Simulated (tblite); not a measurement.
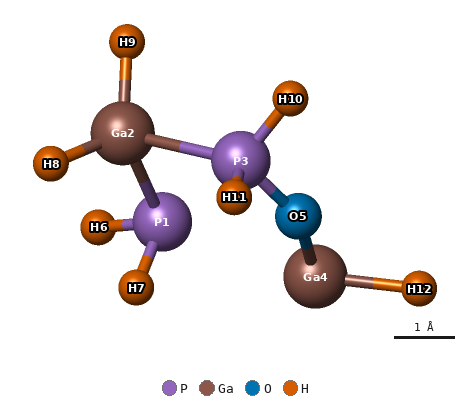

Figure 1. The structure (ball-and-stick view, seen at a tilt; atoms are numbered from 1 in the order of the input). Sticks mark near contacts. Bond lengths as drawn: Ga–H 1.56 to 1.79 Å, Ga–O 1.98 Å, Ga–P 2.39 to 2.46 Å, H–P 1.39 to 1.40 Å and O–P 1.55 Å.

**Ga2P2H7O: frequency calculation**

The run: frequency calculation of Ga2P2H7O, multiplicity 2. Method and program: GFN2-xTB harmonic vibrations, gas phase (tblite 0.8.0).

**Output**
```
mode    cm-1     km/mol
  1      35.1      0.97
  2      80.3      7.02
  3      83.0     13.62
  4     117.0      2.83
  5     141.9      1.76
  6     170.3      1.55
  7     171.9     33.04
  8     222.1      5.73
  9     231.4     28.03
 10     249.1     15.47
 11     288.7     55.35
 12     338.6     43.45
 13     340.8     64.70
 14     434.6     21.15
 15     487.3    231.01
 16     507.4    233.94
 17     608.1     20.11
 18     671.8    455.77
 19     861.2     10.52
 20     866.7    214.94
 21     904.6    184.26
 22     963.1    196.34
 23    1074.4     90.97
 24    1093.3     11.95
 25    1609.3    107.90
 26    1673.7    481.91
 27    2148.3    106.99
 28    2228.4    134.49
 29    2240.0     36.98
 30    2247.8    193.77
```

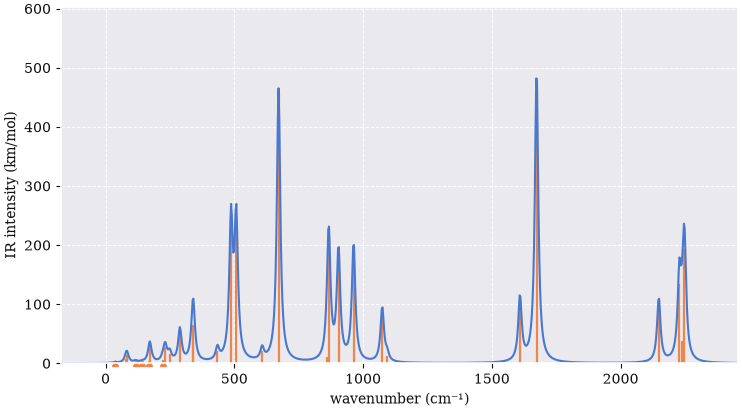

Figure 2. Harmonic infrared spectrum, unscaled: sticks (degenerate modes added up, dark ones marked on the axis) with a Lorentzian envelope of 16 cm⁻¹ full width, scaled to the tallest stick. 30 modes from 35 to 2248 cm⁻¹, none imaginary. The strongest line is at 1674 cm⁻¹ (482 km/mol).

This output came from the following input.

**Input**
```
{"job": {"kind": "ir", "xc": "GFN2-xTB", "basis": "xTB"}, "charge": 0, "multiplicity": 2}
P     -0.080311    -1.920522     0.393789
Ga     1.631824    -0.263801     0.550149
P      0.180687     1.577785    -0.209094
Ga    -2.443748    -0.549563    -0.249295
O     -1.267277     1.043568    -0.377775
H      0.530203    -3.157303     0.595117
H      0.094412    -1.981573    -0.998324
H      2.734183    -0.370023    -0.551547
H      2.087075     0.160520     1.979005
H      0.015767     2.729156     0.567562
H      0.423289     2.255852    -1.409185
H     -3.906104     0.475903    -0.290402
```

The first line tells a small driver script what to run in tblite; the rest is the geometry in Å.

Command:
```bash
OMP_NUM_THREADS=1 python <driver script> task.json out
```

**Summary**

```csv
quantity,value
outcome,converged
hardware,"1 CPU thread, shared host"
peak memory,0.18 GiB
```

The GFN2-xTB harmonic vibrations run behind this (12 atoms in its input) needed 0.37 s on one thread of Arm Neoverse V2. The machine was shared with other jobs.
